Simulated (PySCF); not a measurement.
## C6H8S: NMR shielding calculation

The run: NMR shielding calculation of C6H8S, SMILES CCc1cccs1. Method and program: GIAO KT2/pcSseg-1 NMR shielding, non-relativistic, gas phase (PySCF 2.14.0).

The geometry comes from this level: GFN2-xTB, MD frame at 4975.5 fs, 700 K. Figures and captions count atoms from 1; the log counts them from 0 in places.

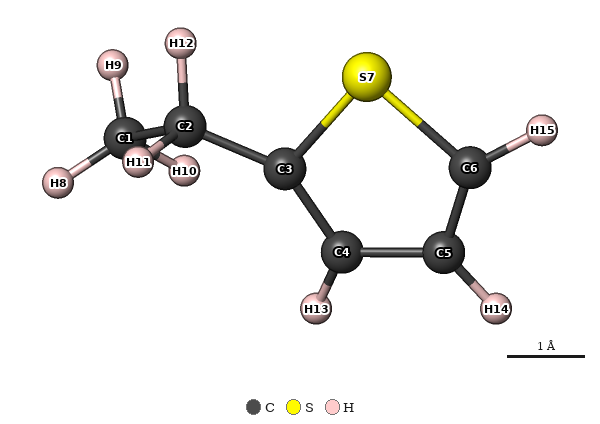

**Figure 1.** The input geometry (ball-and-stick view, seen at a tilt; atoms are numbered from 1 in the order of the input).

**Summary**

- outcome: converged
- total energy: −638.854469 hartree
- HOMO: −5.35 eV
- LUMO: −1.48 eV
- dipole moment: 0.84 D
- isotropic shielding, C: 25.6 to 163.6 ppm
- isotropic shielding, S: 189.8 ppm
- isotropic shielding, H: 24.1 to 30.9 ppm
- hardware: 1 CPU thread, shared host
- wall time: 29 s
- peak memory: 0.65 GiB

**Input**
```
{"job": {"kind": "nmr", "xc": "KT2", "basis": "pcSseg-1", "pop": false}, "charge": 0, "multiplicity": 1}
C     -0.665791    -0.773925     6.545067
C      0.073518    -1.211822     5.174836
C     -0.137358    -2.569729     4.815565
C     -0.255765    -3.866933     5.359131
C     -0.372657    -4.866883     4.372603
C     -0.526428    -4.388648     3.127393
S     -0.509096    -2.584050     3.060011
H      0.008121    -0.470777     7.302151
H     -1.372753    -0.051233     6.300182
H     -1.284432    -1.670922     6.811762
H      1.202928    -0.998611     5.243649
H     -0.324987    -0.462369     4.474077
H     -0.325884    -4.110701     6.413235
H     -0.477957    -5.874791     4.611736
H     -0.873528    -4.781443     2.155156
```

The first line tells a small driver script what to run in PySCF; the rest is the geometry in Å.

Launch command:
```bash
OMP_NUM_THREADS=1 python <driver script> task.json out
```

**The program's output**
```
coarse grid: 13104 points
cycle   1  E = -638.7524918656  dE =  7.777e-01  |g| = 5.030e-01  |ddm| = 3.759e+00
cycle   2  E = -638.6219584355  dE =  1.305e-01  |g| = 8.278e-01  |ddm| = 1.416e+00
cycle   3  E = -638.8083263902  dE = -1.864e-01  |g| = 2.255e-01  |ddm| = 1.166e+00
cycle   4  E = -638.8242924779  dE = -1.597e-02  |g| = 4.103e-02  |ddm| = 3.415e-01
cycle   5  E = -638.8246232875  dE = -3.308e-04  |g| = 2.295e-02  |ddm| = 6.211e-02
cycle   6  E = -638.8247414118  dE = -1.181e-04  |g| = 1.039e-02  |ddm| = 3.213e-02
cycle   7  E = -638.8247671149  dE = -2.570e-05  |g| = 4.202e-03  |ddm| = 1.388e-02
cycle   8  E = -638.8247721499  dE = -5.035e-06  |g| = 6.627e-04  |ddm| = 4.935e-03
final grid: 121976 points
cycle   9  E = -638.8543504471  dE = -1.499e-04  |g| = 2.216e-02  |ddm| = 7.326e-02
cycle  10  E = -638.8538974623  dE =  4.530e-04  |g| = 4.422e-02  |ddm| = 6.961e-02
cycle  11  E = -638.8544538418  dE = -5.564e-04  |g| = 6.627e-03  |ddm| = 5.919e-02
cycle  12  E = -638.8544670070  dE = -1.317e-05  |g| = 2.552e-03  |ddm| = 1.065e-02
cycle  13  E = -638.8544686609  dE = -1.654e-06  |g| = 6.733e-04  |ddm| = 2.823e-03
cycle  14  E = -638.8544687754  dE = -1.145e-07  |g| = 1.001e-04  |ddm| = 6.201e-04
cycle  15  E = -638.8544687763  dE = -9.106e-10  |g| = 8.230e-05  |ddm| = 1.945e-04
cycle  16  E = -638.8544687781  dE = -1.787e-09  |g| = 2.632e-05  |ddm| = 1.142e-04
cycle  17  E = -638.8544687783  dE = -2.012e-10  |g| = 5.468e-06  |ddm| = 3.450e-05
```

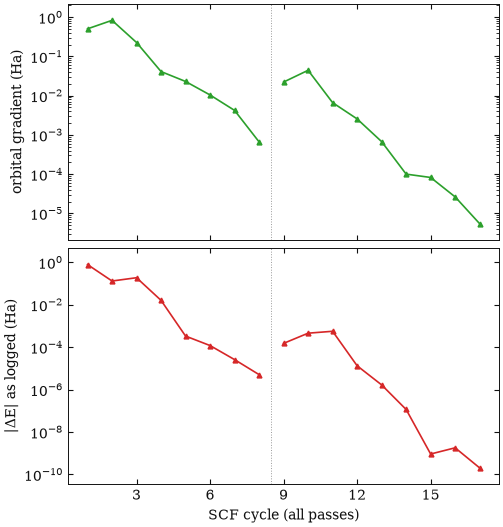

**Figure 2.** Convergence of the self-consistent field: orbital gradient and size of the energy change against the SCF cycle. The dotted line marks the change from a coarse to the final integration grid. The first 8 cycles use a coarse grid, the final grid takes over at cycle 9, and the field converges after 17 cycles in all.

```
converged SCF energy = -638.8544687783

GIAO shielding tensors (ppm)
atom      isotropic    diamagn.    paramagn.     s11        s22        s33       span
  0 C      163.650     246.449     -82.800    132.009    164.571    194.369     62.361
  1 C      153.846     236.987     -83.141    140.735    145.181    175.620     34.885
  2 C       25.612     283.693    -258.081    -26.288    -14.265    117.390    143.679
  3 C       69.816     249.814    -179.998      4.049     54.967    150.432    146.383
  4 C       67.290     258.373    -191.083     -2.661     56.504    148.027    150.688
  5 C       53.703     268.779    -215.076    -15.871     46.571    130.409    146.280
  6 S      189.785    1066.092    -876.307    -54.372    302.403    321.323    375.695
  7 H       30.178      24.582       5.596     26.664     27.155     36.715     10.051
  8 H       30.850      29.571       1.279     26.121     29.892     36.537     10.416
  9 H       29.570      26.478       3.092     24.991     30.692     33.026      8.035
 10 H       26.952      27.714      -0.762     22.568     25.591     32.698     10.131
 11 H       27.627      34.135      -6.508     20.547     30.671     31.663     11.116
 12 H       24.572      29.163      -4.591     21.463     24.469     27.786      6.323
 13 H       25.332      29.533      -4.201     22.644     25.164     28.188      5.544
 14 H       24.131      35.122     -10.991     21.198     22.316     28.879      7.681
```

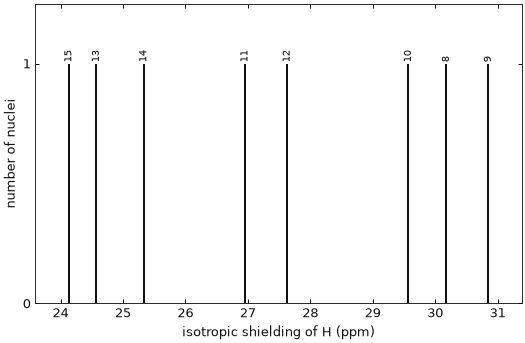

**Figure 3.** Isotropic shieldings of the hydrogen nuclei in this fixed geometry, labelled by atom number; shielding grows to the right, so chemical shift grows to the left. The least shielded is H15 (24.1 ppm), the most shielded H9 (30.9 ppm).

Hardware used: one thread of AMD EPYC 7B13. The machine was shared with other jobs.
